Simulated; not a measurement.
**Nb2C3: what a guessed cell relaxes into**

The task: take a trial cell of Nb2C3 to zero force and stress.

Method: DFT PBE, scalar-relativistic, plane waves, PAW.

## 1. Starting point

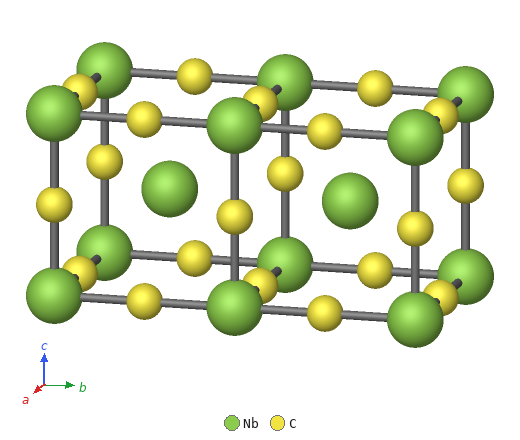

The starting structure, seen slightly off an axis (niobium green, carbon yellow). 1×2×1 cells are drawn. Atoms on the faces are drawn again on the opposite ones.

Coordinates:

```cif
data_structure
_symmetry_space_group_name_H-M 'P 1'
_symmetry_Int_Tables_number 1
_cell_length_a 4.2695
_cell_length_b 4.2695
_cell_length_c 4.2695
_cell_angle_alpha 90.000
_cell_angle_beta 90.000
_cell_angle_gamma 90.000
_cell_volume 77.83
loop_
_atom_site_label
_atom_site_type_symbol
_atom_site_fract_x
_atom_site_fract_y
_atom_site_fract_z
_atom_site_occupancy
Nb1 Nb 0.50000 0.50000 0.50000 1
Nb2 Nb 0.00000 0.00000 0.00000 1
C1 C 0.50000 0.00000 0.00000 1
C2 C 0.00000 0.50000 0.00000 1
C3 C 0.00000 0.00000 0.50000 1
```

A structure generator made this guess: random cell by space group and Wyckoff sites (Pm-3m, No. 221). The dimensions are guesses.

## 2. Probe: one point on a coarse mesh

The input, input.yaml:

```yaml
crystal:
  lattice:
    - [4.26949764, 0.0, 0.0]
    - [0.0, 4.26949764, 0.0]
    - [0.0, 0.0, 4.26949764]
  atoms:
    - { symbol: Nb, position: [0.5, 0.5, 0.5] }
    - { symbol: Nb, position: [0.0, 0.0, 0.0] }
    - { symbol: C, position: [0.5, 0.0, 0.0] }
    - { symbol: C, position: [0.0, 0.5, 0.0] }
    - { symbol: C, position: [0.0, 0.0, 0.5] }
basis:
  ecutwfc: 420
kpoints:
  mp_grid: { grid: [4, 4, 4] }
hamiltonian:
  xc: pbe
scf:
  occupations: { method: gaussian, width: 0.1 }
  lower_state_search: "off"
output:
  forces: true
  stress: true
  eigenvalues: true
```

Launch:

```sh
$ dft run input.yaml --threads 1 --pin off --max-ram 2560MiB --backend cpu --events-out ev --progress --plain --runs-dir out
```

Output, cut to the lines that bear on the results:

```text
[...]
SCF converged after 7 iterations
Free energy (F): -9847.764975 eV
[...]
E sigma→0 (E₀):  -9847.746114 eV
Entropy (-TS):   -0.037721 eV (-7.544 meV/atom)
Fermi energy:    10.082703 eV
[...]
--- Forces (eV/Å), atoms counted from 1 ---
  atom   1  Nb     0.00000000     0.00000000     0.00000000
  atom   2  Nb    -0.00000000     0.00000000    -0.00000000
  atom   3  C      0.00000000    -0.00000000     0.00000000
  atom   4  C      0.00000000     0.00000000     0.00000000
  atom   5  C      0.00000000     0.00000000     0.00000000
[...]
--- Stress (GPa, compression-positive) ---
      -20.224574       0.000000       0.000000
        0.000000     -20.224574       0.000000
        0.000000       0.000000     -20.224574
  P = ⅓ Tr σ = -20.2246 GPa (-202.246 kbar)
--- Band table (eV; the first three rows and the last of 10) ---
  k-point 0: bands = ["-46.3930", "-44.6309", "-22.3113", "-22.3113", "-22.3113", "-20.7929", "-20.7929", "-20.7929", "-1.2221", "0.7252", "0.7252", "7.9763", "7.9763", "7.9763", "9.5711", "9.5711", "9.5711", "9.7509", "9.7509", "10.3994", "10.3994", "10.3994", "11.5432", "11.5432"]
[...]
```

Wall time 1.9 s (1 thread of AMD EPYC (Zen 3), shared host); peak memory 0.33 GiB.

From the probe: pressure -20.2 GPa, largest force 0.00 eV/Å, gap on this mesh none (metal). A guess like this is first relaxed loosely on the coarse mesh.

## 3. Rough relaxation on the coarse mesh

input.yaml, as its differences from that of step 2:

```diff
@@ -24 +24,6 @@
   eigenvalues: true
+relax:
+  adjacent_minimum: "off"
+  f_tol: 0.04
+  max_steps: 70
+  cell: { stress_tol: 0.4 }
```

Launch:

```sh
$ dft run input.yaml --threads 1 --pin off --max-ram 2560MiB --backend cpu --events-out ev --progress --plain --runs-dir out
```

Output:

```text
Warning: RAYON_NUM_THREADS=1 ignored (pool sized by the plan → 1); use --threads N
Engine: dft, x86_64-unknown-linux-gnu
Pseudopotentials: kind: paw
Pseudopotential: Nb, paw, valence charge 13, recommended cutoff 420 eV (normal), Nb.paw
Pseudopotential: C, paw, valence charge 4, recommended cutoff 420 eV (normal), C.paw
Functional definition: PBE
  parameter kappa = 0.804
  parameter beta = 0.06672455060314922
  exchange = pbe_x(kappa = kappa, mu = beta*pi^2/3)
  correlation = pbe_c(beta = beta)
Crystal: 5 atoms, lattice volume = 77.827 Å³
Basis set: ecut = 420 eV, 1503 PW (Γ), exchange–correlation on 60×60×60 points (8 copies of the dense FFT grid, shifted against one another)
Bands: 24, of which v1, the nominal top of the filled ones, is band 19 counted from 1 (18 counted from 0)
Symmetry: 48 space group operations
Space group: Pm-3m (ITA 221), of the structure as read, at distance tolerance 4.3e-5 Å
k-points: 10 of 64
Non-local potential: Nb, projectors of the file, l = 0: 3, l = 1: 2, l = 2: 2, l = 3: 1
Non-local potential: C, projectors of the file, l = 0: 2, l = 1: 2, l = 2: 1
PAW form: soft (Blöchl's): semilocal exchange-correlation on the pseudo side does not see the compensation charge
PAW one-centre angular grid: Nb, 590 points (default); XC on 64 Gauss nodes
PAW one-centre angular grid: C, 110 points (default); XC on 64 Gauss nodes
Initial density: superposition of atomic densities (neutral atoms: chi_scale 0, normalization atom), corrected by the library's trained network
Initial wavefunctions: pseudopotential atomic-orbital guess
Functional: x = pbe(κ = 0.804, μ = 0.2195149727645171), c = pbe(β = 0.06672455060314922)
SCF iter   1: F=—  HF=-9847.792285 eV  |F-HF|=—  |Δ(HF+E_count)|=         —  Δρ=1.52e-2  dr2=2.64e-1  ethr=1.77e-3  ⟨swp⟩=4.3  Hψ=995  notcnv=0
preconditioner: auto → Kerker (q_TF=auto, 2.421 Å⁻¹)  [metal: Δε(μ)=0.067 eV  Ē_g=5.201 eV  σ=0.100 eV  W_gap=0.33  n_scr=18 (ndim 8)  ℏωp=19.7 eV  f_vac=0.000  D(μ)=6.95/eV (n_scr^D=80)]
SCF iter   2: F=—  HF=-9847.766103 eV  |F-HF|=—  |Δ(HF+E_count)|=   2.62e-2  Δρ=6.09e-3  dr2=3.84e-2  ethr=6.95e-4  ⟨swp⟩=1.4  Hψ=324  notcnv=0
SCF iter   3: F=—  HF=-9847.764462 eV  |F-HF|=—  |Δ(HF+E_count)|=   1.64e-3  Δρ=1.30e-3  dr2=5.39e-4  ethr=1.01e-4  ⟨swp⟩=1.6  Hψ=254  notcnv=0
SCF iter   4: F=—  HF=-9847.764790 eV  |F-HF|=—  |Δ(HF+E_count)|=   3.28e-4  Δρ=5.06e-4  dr2=1.18e-4  ethr=1.42e-6  ⟨swp⟩=2.1  Hψ=328  notcnv=0
SCF iter   5: F=—  HF=-9847.764854 eV  |F-HF|=—  |Δ(HF+E_count)|=   6.38e-5  Δρ=7.75e-5  dr2=4.97e-6  ethr=3.10e-7  ⟨swp⟩=2.1  Hψ=322  notcnv=0
SCF iter   6: F=—  HF=-9847.764975 eV  |F-HF|=—  |Δ(HF+E_count)|=   1.21e-4  Δρ=1.91e-5  dr2=3.73e-7  ethr=1.31e-8  ⟨swp⟩=2.0  Hψ=334  notcnv=0
SCF iter   7: F=-9847.764975 eV  HF=-9847.764975 eV  |F-HF|=6.82e-9  |Δ(HF+E_count)|=   1.11e-8  Δρ=4.72e-6  dr2=2.60e-8  ethr=2.63e-10  ⟨swp⟩=4.8  Hψ=802  notcnv=0
SCF 1 converged in 7 iterations: F = -9847.764975 eV  dr2 = 2.60e-8
relax step   1: F+E_penalty+E_count = -9847.76497510 eV  Δ(F+E_penalty+E_count) = +0.000e0 eV  max|allowed force component| = 8.145e-30 eV/Å  Δτ_max = 0.0000 Å  P = -20.225 GPa  Ω = 77.827 Å³  (7 SCF iters, dr2 threshold 1.00e-7 eV, accepted)
Crystal: 5 atoms, lattice volume = 66.991 Å³
Basis set: ecut = 420 eV, 1357 PW (Γ), exchange–correlation on 60×60×60 points (8 copies of the dense FFT grid, shifted against one another)
Initial density: handed on by an earlier stage of this run
Initial wavefunctions: those handed on with the density
SCF iter   1: F=—  HF=-9849.020213 eV  |F-HF|=—  |Δ(HF+E_count)|=         —  Δρ=4.59e-2  dr2=3.24e0  ethr=3.10e-3  ⟨swp⟩=6.6  Hψ=1046  notcnv=0
preconditioner: auto → Kerker (q_TF=auto, 2.482 Å⁻¹)  [metal: Δε(μ)=0.032 eV  Ē_g=6.080 eV  σ=0.100 eV  W_gap=0.18  n_scr=18 (ndim 8)  ℏωp=21.3 eV  f_vac=0.000  D(μ)=5.31/eV (n_scr^D=56)]
SCF iter   2: F=—  HF=-9848.724479 eV  |F-HF|=—  |Δ(HF+E_count)|=   2.96e-1  Δρ=2.01e-2  dr2=7.11e-1  ethr=3.10e-3  ⟨swp⟩=1.9  Hψ=349  notcnv=0  defer=5
SCF iter   3: F=—  HF=-9848.649510 eV  |F-HF|=—  |Δ(HF+E_count)|=   7.50e-2  Δρ=2.58e-3  dr2=2.53e-3  ethr=1.87e-3  ⟨swp⟩=2.0  Hψ=298  notcnv=0  defer=6
SCF iter   4: F=—  HF=-9848.650098 eV  |F-HF|=—  |Δ(HF+E_count)|=   5.88e-4  Δρ=7.95e-4  dr2=7.35e-4  ethr=6.66e-6  ⟨swp⟩=2.0  Hψ=404  notcnv=0  defer=6
SCF iter   5: F=—  HF=-9848.650092 eV  |F-HF|=—  |Δ(HF+E_count)|=   6.23e-6  Δρ=1.32e-4  dr2=5.88e-6  ethr=1.93e-6  ⟨swp⟩=1.8  Hψ=251  notcnv=0  defer=6
SCF iter   6: F=—  HF=-9848.650095 eV  |F-HF|=—  |Δ(HF+E_count)|=   3.57e-6  Δρ=4.59e-5  dr2=3.07e-6  ethr=1.32e-9  ⟨swp⟩=7.3  Hψ=1158  notcnv=0
SCF iter   7: F=-9848.650095 eV  HF=-9848.650095 eV  |F-HF|=2.78e-7  |Δ(HF+E_count)|=   9.47e-8  Δρ=1.55e-5  dr2=3.34e-7  ethr=1.32e-9  ⟨swp⟩=3.2  Hψ=872  notcnv=0
SCF 2 converged in 7 iterations: F = -9848.650095 eV  dr2 = 3.34e-7
relax step   2: F+E_penalty+E_count = -9848.65009490 eV  Δ(F+E_penalty+E_count) = -8.851e-1 eV  max|allowed force component| = 1.523e-29 eV/Å  Δτ_max = 0.0000 Å  P = -3.136 GPa  Ω = 66.991 Å³  energy of the carried Pulay correction = +1.396e-2 eV  (7 SCF iters, dr2 threshold 5.00e-7 eV, accepted)
Crystal: 5 atoms, lattice volume = 65.323 Å³
Basis set: ecut = 420 eV, 1309 PW (Γ), exchange–correlation on 60×60×60 points (8 copies of the dense FFT grid, shifted against one another)
iter 1 solved again at ethr=3.46e-4 eV; its pass at ethr=3.10e-3 eV (dr2=1.32e-1 eV) is discarded
SCF iter   1: F=—  HF=-9848.678043 eV  |F-HF|=—  |Δ(HF+E_count)|=         —  Δρ=9.31e-3  dr2=1.30e-1  ethr=3.46e-4  ⟨swp⟩=1.0  Hψ=1275  notcnv=0
preconditioner: auto → Kerker (q_TF=auto, 2.493 Å⁻¹)  [metal: Δε(μ)=0.047 eV  Ē_g=5.914 eV  σ=0.100 eV  W_gap=0.26  n_scr=18 (ndim 8)  ℏωp=21.5 eV  f_vac=0.000  D(μ)=4.47/eV (n_scr^D=56)]
SCF iter   2: F=—  HF=-9848.666877 eV  |F-HF|=—  |Δ(HF+E_count)|=   1.12e-2  Δρ=3.96e-3  dr2=2.63e-2  ethr=3.41e-4  ⟨swp⟩=1.3  Hψ=243  notcnv=0
SCF iter   3: F=—  HF=-9848.664232 eV  |F-HF|=—  |Δ(HF+E_count)|=   2.64e-3  Δρ=5.14e-4  dr2=1.04e-4  ethr=6.92e-5  ⟨swp⟩=1.7  Hψ=253  notcnv=0
SCF iter   4: F=—  HF=-9848.664224 eV  |F-HF|=—  |Δ(HF+E_count)|=   7.44e-6  Δρ=1.72e-4  dr2=1.82e-5  ethr=2.74e-7  ⟨swp⟩=2.3  Hψ=424  notcnv=0
SCF iter   5: F=—  HF=-9848.664226 eV  |F-HF|=—  |Δ(HF+E_count)|=   2.00e-6  Δρ=3.92e-5  dr2=2.03e-6  ethr=4.80e-8  ⟨swp⟩=2.2  Hψ=419  notcnv=0
SCF iter   6: F=-9848.664226 eV  HF=-9848.664226 eV  |F-HF|=4.18e-8  |Δ(HF+E_count)|=   2.28e-8  Δρ=6.92e-6  dr2=5.37e-8  ethr=1.32e-9  ⟨swp⟩=5.2  Hψ=947  notcnv=0
the search or the solves at the SCF's close seem to have found levels that the self-consistency loop had missed (the run counts 2). By its estimate they hold under 1e-12 electrons; where the run keeps them, the occupations were computed again with them
SCF 3 converged in 6 iterations: F = -9848.664226 eV  dr2 = 5.37e-8
relax step   3: F+E_penalty+E_count = -9848.66422610 eV  Δ(F+E_penalty+E_count) = -1.413e-2 eV  max|allowed force component| = 5.206e-30 eV/Å  Δτ_max = 0.0000 Å  P = +0.952 GPa  Ω = 65.323 Å³  energy of the carried Pulay correction = +1.629e-2 eV  (6 SCF iters, dr2 threshold 5.00e-7 eV, accepted)
Crystal: 5 atoms, lattice volume = 65.704 Å³
iter 1 solved again at ethr=2.24e-5 eV; its pass at ethr=3.10e-3 eV (dr2=8.49e-3 eV) is discarded
SCF iter   1: F=—  HF=-9848.665611 eV  |F-HF|=—  |Δ(HF+E_count)|=         —  Δρ=2.33e-3  dr2=8.37e-3  ethr=2.24e-5  ⟨swp⟩=1.0  Hψ=1073  notcnv=0
preconditioner: auto → Kerker (q_TF=auto, 2.490 Å⁻¹)  [metal: Δε(μ)=0.093 eV  Ē_g=5.823 eV  σ=0.100 eV  W_gap=0.46  n_scr=18 (ndim 8)  ℏωp=21.5 eV  f_vac=0.000  D(μ)=5.15/eV (n_scr^D=56)]
SCF iter   2: F=—  HF=-9848.664973 eV  |F-HF|=—  |Δ(HF+E_count)|=   6.38e-4  Δρ=1.05e-3  dr2=1.85e-3  ethr=2.20e-5  ⟨swp⟩=1.0  Hψ=240  notcnv=0
SCF iter   3: F=—  HF=-9848.664798 eV  |F-HF|=—  |Δ(HF+E_count)|=   1.75e-4  Δρ=1.23e-4  dr2=1.53e-5  ethr=4.87e-6  ⟨swp⟩=1.7  Hψ=251  notcnv=0
SCF iter   4: F=—  HF=-9848.664783 eV  |F-HF|=—  |Δ(HF+E_count)|=   1.47e-5  Δρ=3.66e-5  dr2=1.20e-6  ethr=4.04e-8  ⟨swp⟩=2.1  Hψ=337  notcnv=0
iter 5 did not close the SCF: its close was put off for the readings that it lacked (scf_convergence_deferred on its scf_iter line)
SCF iter   5: F=-9848.664783 eV  HF=-9848.664783 eV  |F-HF|=1.13e-7  |Δ(HF+E_count)|=   1.88e-7  Δρ=1.12e-5  dr2=1.44e-7  ethr=3.17e-9  ⟨swp⟩=2.0  Hψ=339  notcnv=0
SCF iter   6: F=-9848.664783 eV  HF=-9848.664783 eV  |F-HF|=3.76e-9  |Δ(HF+E_count)|=   1.53e-8  Δρ=2.26e-6  dr2=5.69e-9  ethr=3.78e-10  ⟨swp⟩=2.4  Hψ=778  notcnv=0
SCF 4 converged in 6 iterations: F = -9848.664783 eV  dr2 = 5.69e-9
relax step   4: F+E_penalty+E_count = -9848.66478274 eV  Δ(F+E_penalty+E_count) = -5.566e-4 eV  max|allowed force component| = 6.857e-30 eV/Å  Δτ_max = 0.0000 Å  P = -0.025 GPa  Ω = 65.704 Å³  energy of the carried Pulay correction = +1.576e-2 eV  (6 SCF iters, dr2 threshold 5.00e-7 eV, accepted)
Basis set: ecut = 420 eV, 1309 PW (Γ), exchange–correlation on 54×54×54 points (8 copies of the dense FFT grid, shifted against one another)
Initial wavefunctions: pseudopotential atomic-orbital guess (no wavefunctions were taken with the density)
iter 1 solved again at ethr=6.22e-7 eV; its pass at ethr=3.10e-3 eV (dr2=2.36e-4 eV) is discarded
SCF iter   1: F=—  HF=-9848.656037 eV  |F-HF|=—  |Δ(HF+E_count)|=         —  Δρ=4.62e-4  dr2=2.55e-5  ethr=6.22e-7  ⟨swp⟩=2.7  Hψ=1552  notcnv=0
preconditioner: auto → Kerker (q_TF=auto, 2.490 Å⁻¹)  [metal: Δε(μ)=0.092 eV  Ē_g=5.836 eV  σ=0.100 eV  W_gap=0.45  n_scr=18 (ndim 8)  ℏωp=21.5 eV  f_vac=0.000  D(μ)=4.96/eV (n_scr^D=56)]
SCF iter   2: F=—  HF=-9848.656033 eV  |F-HF|=—  |Δ(HF+E_count)|=   4.72e-6  Δρ=2.44e-4  dr2=5.26e-6  ethr=6.71e-8  ⟨swp⟩=2.1  Hψ=342  notcnv=0
SCF iter   3: F=—  HF=-9848.656049 eV  |F-HF|=—  |Δ(HF+E_count)|=   1.64e-5  Δρ=2.73e-5  dr2=1.05e-7  ethr=1.38e-8  ⟨swp⟩=2.1  Hψ=362  notcnv=0
SCF iter   4: F=—  HF=-9848.656046 eV  |F-HF|=—  |Δ(HF+E_count)|=   3.17e-6  Δρ=1.91e-6  dr2=1.60e-9  ethr=2.76e-10  ⟨swp⟩=2.0  Hψ=339  notcnv=0
iter 5 did not close the SCF: its close was put off for the readings that it lacked (scf_convergence_deferred on its scf_iter line)
SCF iter   5: F=-9848.656046 eV  HF=-9848.656046 eV  |F-HF|=2.91e-11  |Δ(HF+E_count)|=  2.71e-10  Δρ=2.31e-7  dr2=5.64e-11  ethr=4.22e-12  ⟨swp⟩=2.3  Hψ=375  notcnv=0
SCF iter   6: F=-9848.656046 eV  HF=-9848.656046 eV  |F-HF|=1.82e-12  |Δ(HF+E_count)|=  5.46e-12  Δρ=6.00e-8  dr2=2.49e-12  ethr=1.00e-12  ⟨swp⟩=1.8  Hψ=595  notcnv=0
SCF 5 converged in 6 iterations: F = -9848.656046 eV  dr2 = 2.49e-12
relax step   5: F+E_penalty+E_count = -9848.65604578 eV  Δ(F+E_penalty+E_count) = +8.737e-3 eV  max|allowed force component| = 7.402e-30 eV/Å  Δτ_max = 0.0000 Å  P = -0.207 GPa  Ω = 65.704 Å³  stress off target by 2.07e-1 GPa  SCF on the basis re-selected at this cell (its energy is not comparable with the rows above)  (6 SCF iters)
basis re-selected at this cell: Δ(F+E_penalty+E_count) = +8.737e-3 eV, ΔP = -0.181 GPa vs the last step (what re-selecting the basis moved, of the pressure what is left beyond the Pulay correction that the steps carried, after the strain that the cell walked since its last selection, with what the two solves' SCF thresholds leave and, on support functions, any second-order correction that the steps lacked; it is no measure of the basis error at this ecutwfc). The dense FFT grid was sized anew with the basis: this SCF ran on 27×27×27 points, the steps before it on 30×30×30, so part of this shift can come from that change (see relax.cell in the input reference). This SCF's stress stands 2.07e-1 GPa from its target on what of the cell is left free (relax.cell.stress_tol is 4.00e-1 GPa) and its largest allowed force component is 7.40e-30 eV/Å (relax.f_tol is 4.00e-2 eV/Å): within both
SCF converged after 6 iterations
Free energy (F): -9848.656046 eV
Harris-Foulkes:  -9848.656046 eV  (|F-HF|=1.82e-12)
Internal energy: -9848.631274 eV  (E = F + TS)
E sigma→0 (E₀):  -9848.643660 eV
Entropy (-TS):   -0.024772 eV (-4.954 meV/atom)
Fermi energy:    12.669624 eV
--- Per-component energies (eV) ---
  E_band       = -220.121374
  E_kinetic    = 1036.179703
  E_local      = -1971.067635  (includes V_loc(G=0)·N_el)
  E_nonlocal   = 321.720589
  E_hartree    = 610.016559
  E_xc         = -489.664440
  E_vxc        = -596.966295  (∫ρ·V_xc dr)
  E_paw        = -6440.606897  (= ΣΔE_a)
  E_vpaw       = -230.020870  (= ΣTr[D̂ρ^β])
  E_aug_tail   = 0.000041  (compensation charges beyond the density's cutoff)
  E_ewald      = -2915.209194
  E_smearing   = -0.024772  (= −TS)
  E_closure    = -0.000000  (closes the sum)
  Σ components = -9848.656046   (vs F -9848.656046, Δ=0.00e0)
--- Forces (eV/Å), atoms counted from 1 ---
  atom   1  Nb     0.00000000    -0.00000000    -0.00000000
  atom   2  Nb     0.00000000     0.00000000    -0.00000000
  atom   3  C      0.00000000    -0.00000000     0.00000000
  atom   4  C      0.00000000     0.00000000     0.00000000
  atom   5  C      0.00000000    -0.00000000     0.00000000
  max |Σ_I F_I| component: 1.03e-29 eV/Å
--- Stress (GPa, compression-positive) ---
       -0.206665      -0.000000       0.000000
       -0.000000      -0.206665       0.000000
        0.000000       0.000000      -0.206665
  P = ⅓ Tr σ = -0.2067 GPa (-2.067 kbar)
--- Band table (eV; the first three rows and the last of 10) ---
  k-point 0: bands = ["-43.7631", "-41.6492", "-19.6852", "-19.6852", "-19.6852", "-18.0035", "-18.0035", "-18.0035", "0.5402", "2.7033", "2.7033", "10.3557", "10.3557", "10.3557", "11.8960", "11.8960", "11.8960", "12.2246", "12.2246", "12.7607", "12.7607", "12.7607", "14.5108", "14.5108"]
  k-point 1: bands = ["-43.7626", "-41.6491", "-19.6966", "-19.6825", "-19.6825", "-18.0281", "-18.0028", "-18.0028", "1.0138", "2.8111", "2.9881", "9.2688", "9.9555", "9.9555", "10.4705", "10.4705", "10.5416", "12.0671", "12.1934", "12.9222", "14.0303", "14.0303", "14.0705", "14.6053"]
  k-point 2: bands = ["-43.7621", "-41.6489", "-19.7078", "-19.6797", "-19.6797", "-18.0525", "-18.0020", "-18.0020", "1.5689", "2.9277", "3.3564", "8.2375", "9.6711", "9.6711", "9.7549", "9.7835", "9.7835", "10.6391", "12.7725", "13.3540", "13.3764", "13.9749", "13.9749", "15.6381"]
  k-point 9: bands = ["-43.7602", "-41.6481", "-19.7021", "-19.7021", "-19.7021", "-18.0399", "-18.0399", "-18.0399", "4.0058", "4.0058", "4.0058", "7.3864", "7.3864", "7.3864", "8.1914", "8.1914", "8.6365", "13.4358", "13.4358", "13.5881", "13.5881", "13.5881", "14.8989", "14.8989"]
--- Relaxed structure (4 steps of the walk, 4 accepted, 1 SCFs on fresh bases) ---
  F+E_penalty+E_count = -9848.65604578 eV   max|allowed force component| = 7.402e-30 eV/Å   (the final SCF, on the basis selected at the relaxed cell)
  cell:  # Å, volume = 65.7042 Å³
    - [4.035194633687302, -3.129636159629258e-34, -5.135813185032629e-34]
    - [-3.129636159629258e-34, 4.035194633687302, 3.209883240645393e-34]
    - [-1.2839532962581572e-34, 3.209883240645393e-34, 4.035194633687302]
  atoms:
    - { symbol: Nb, position: [0.5, 0.5, 0.5] }
    - { symbol: Nb, position: [6.190747609705183e-36, -1.6680951813623956e-36, -8.457947398444529e-37] }
    - { symbol: C, position: [0.5, -1.55062368970591e-36, -1.4096578996539058e-37] }
    - { symbol: C, position: [2.1379811478612394e-36, 0.5, -1.4096578996624052e-37] }
    - { symbol: C, position: [1.8443024187614763e-36, -9.632662314816233e-37, 0.5] }
```

It took 9.4 s on 1 thread of AMD EPYC (Zen 3), shared host; peak memory 0.35 GiB.

The steps of the relaxation:

```csv
step,E - E(step 1) (eV/cell),largest force component (eV/Å),pressure (GPa),volume (Å³)
1,0.0000,0.0000,-20.22,77.83
2,-0.8851,0.0000,-3.14,66.99
3,-0.8993,0.0000,0.95,65.32
4,-0.8998,0.0000,-0.03,65.70
5,-0.8911,0.0000,-0.21,65.70
```

Step 1 is the start. Step 5 repeats the geometry before it on a plane-wave basis chosen anew for that cell, so its energy need not be comparable with the rows above.

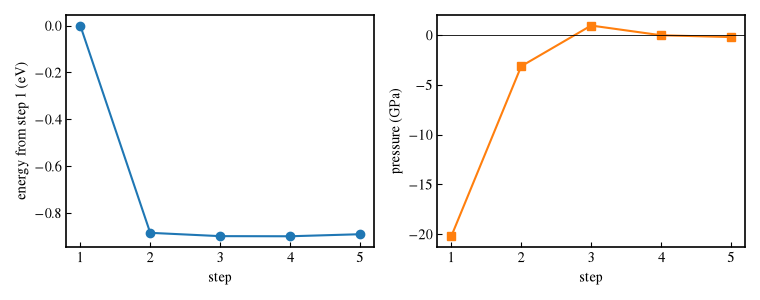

Energy and pressure along the relaxation.

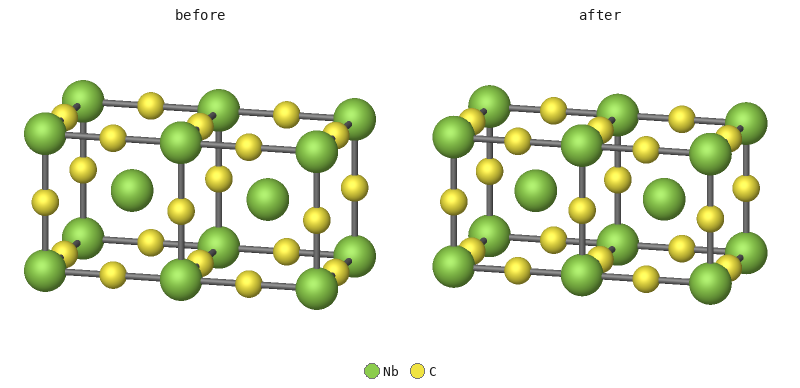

The structure before (left) and after (right) the relaxation, drawn at the same scale.

|  | before | after | change |
| --- | --- | --- | --- |
| a (Å) | 4.269 | 4.035 | -5.5 % |
| b (Å) | 4.269 | 4.035 | -5.5 % |
| c (Å) | 4.269 | 4.035 | -5.5 % |
| volume (Å³/atom) | 15.57 | 13.14 | -15.6 % |
| shortest distance (Å) | 2.135 | 2.018 | -5.5 % |
| space group (0.01 Å) | Pm-3m | Pm-3m | same |

Forces and stress were held to the start's 48 operations: a distortion of lower symmetry was not tested.

(Continued in part 2 of 2.)
